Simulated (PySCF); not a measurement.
# Excited-state calculation of C4H10AlB

C4H10AlB, computed with TDDFT PBE0/def2-SVPD, vertical, gas phase, core orbitals frozen in the response (PySCF 2.14.0).

The geometry comes from this level: GFN2-xTB.

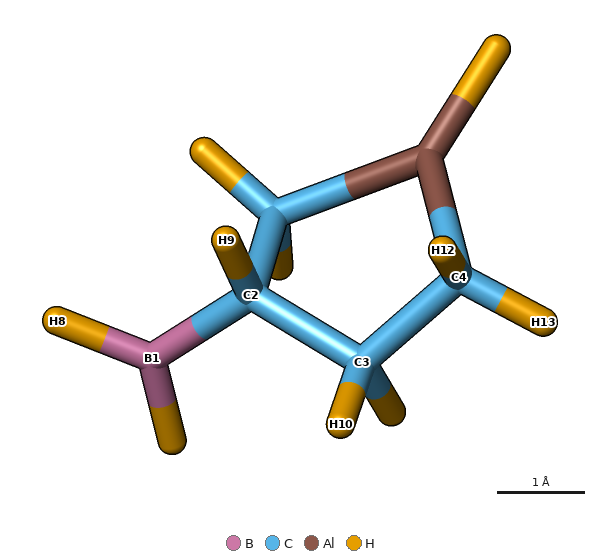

Fig. 1: The structure as given in the input (stick view, seen at a tilt; atoms are numbered from 1 in the order of the input). Sticks mark near contacts.

Input file:
```
{"job": {"kind": "uv", "xc": "PBE0", "basis": "def2-SVPD", "nstates": 6, "ntriplets": 2}, "charge": 0, "multiplicity": 1}
B     -2.121324     0.207961     0.315536
C     -0.614635    -0.101700     0.511403
C      0.082627    -1.143374    -0.379952
C      1.620764    -1.061459    -0.229108
Al     1.718654     0.928416    -0.159483
C     -0.223369     1.357176     0.070907
H     -2.624826     0.017493    -0.725134
H     -2.744956     0.683580     1.185560
H     -0.273886    -0.253295     1.541569
H     -0.288717    -2.138972    -0.122705
H     -0.193702    -0.948633    -1.420012
H      1.920189    -1.576717     0.693625
H      2.113923    -1.602596    -1.043125
H      2.894938     1.919570    -0.242809
H     -0.760846     1.638027    -0.844280
H     -0.512432     2.083467     0.836597
```

The first line tells a small driver script what to run in PySCF; the rest is the geometry in Å.

Run on 1 CPU thread, shared host.

Launched with:
```bash
OMP_NUM_THREADS=1 python <driver script> task.json out
```

The program's output:
```
coarse grid: 13256 points
cycle   1  E = -425.0135601286  dE =  3.633e-01  |g| = 4.472e-01  |ddm| = 5.389e+00
cycle   2  E = -424.9859534895  dE =  2.761e-02  |g| = 5.536e-01  |ddm| = 1.563e+00
cycle   3  E = -425.0737541091  dE = -8.780e-02  |g| = 5.451e-02  |ddm| = 8.245e-01
cycle   4  E = -425.0745028341  dE = -7.487e-04  |g| = 2.121e-02  |ddm| = 1.599e-01
cycle   5  E = -425.0746346069  dE = -1.318e-04  |g| = 4.855e-03  |ddm| = 5.065e-02
cycle   6  E = -425.0746407866  dE = -6.180e-06  |g| = 1.692e-03  |ddm| = 1.029e-02
final grid: 121656 points
cycle   7  E = -425.1375611891  dE = -3.559e-05  |g| = 7.971e-03  |ddm| = 1.234e-01
cycle   8  E = -425.1375474574  dE =  1.373e-05  |g| = 1.068e-02  |ddm| = 2.594e-02
cycle   9  E = -425.1375788907  dE = -3.143e-05  |g| = 4.678e-04  |ddm| = 1.455e-02
cycle  10  E = -425.1375789488  dE = -5.811e-08  |g| = 1.491e-04  |ddm| = 1.496e-03
cycle  11  E = -425.1375789550  dE = -6.234e-09  |g| = 5.260e-05  |ddm| = 3.641e-04
cycle  12  E = -425.1375789558  dE = -7.515e-10  |g| = 1.636e-05  |ddm| = 1.083e-04
```

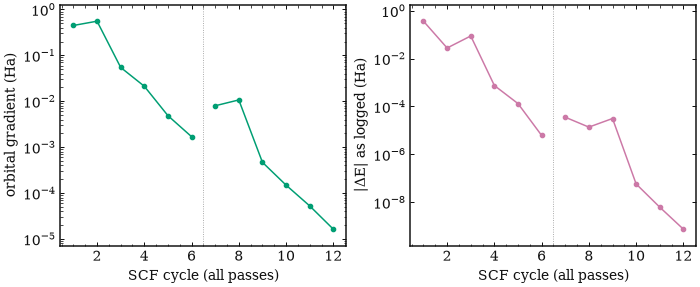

Fig. 2: Convergence of the self-consistent field: orbital gradient and size of the energy change against the SCF cycle. The dotted line marks the change from a coarse to the final integration grid. The first 6 cycles use a coarse grid, the final grid takes over at cycle 7, and the field converges after 12 cycles in all.

```
converged SCF energy = -425.1375789558

Static polarisability (au): isotropic 88.862, principal 70.663 85.748 110.174

Singlet excitations
state   eV       nm        f      main configurations
  1   4.5103    274.9   0.00064   H->L 0.98
  2   4.9177    252.1   0.00038   H-1->L 0.98
  3   5.3191    233.1   0.14593   H->L+1 0.94
  4   5.9780    207.4   0.01439   H-1->L+1 0.92
  5   6.3486    195.3   0.00885   H->L+2 0.95
  6   6.4525    192.1   0.00536   H-2->L 0.64, H-2->L+1 0.29

Triplet excitations (Tamm-Dancoff, eV): 4.2665 4.5401
```

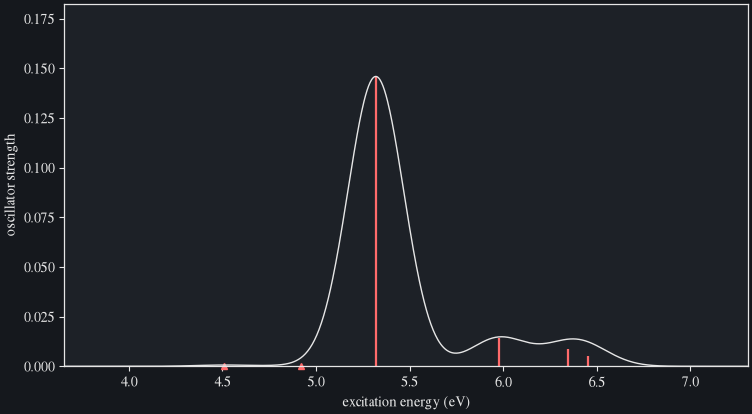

Fig. 3: Computed excitations as sticks (degenerate states added up, dark ones marked on the axis), with a Gaussian envelope of 0.35 eV full width at half maximum, scaled to the tallest. Of the 6 states the lowest lies at 4.51 eV (f = 0.001); the strongest line is at 5.32 eV, or 233 nm (f = 0.146).

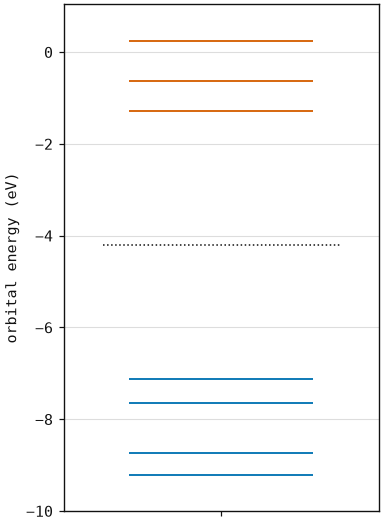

Fig. 4: Orbital energies near the frontier; the dotted line parts filled from empty levels, and levels within 0.02 eV of each other stand side by side. Highest filled −7.13 eV, lowest empty −1.28 eV, 5.85 eV apart.

Key numbers:

```tsv
quantity	value
outcome	converged
total energy	−425.137579 hartree
HOMO	−7.13 eV
LUMO	−1.28 eV
dipole moment	1.36 D
mean polarisability	88.86 a.u.
lowest singlet excitation	4.51 eV
wall time	25 s
peak memory	0.77 GiB
```

Hardware: one thread of Arm Neoverse V2. The machine was shared with other jobs.
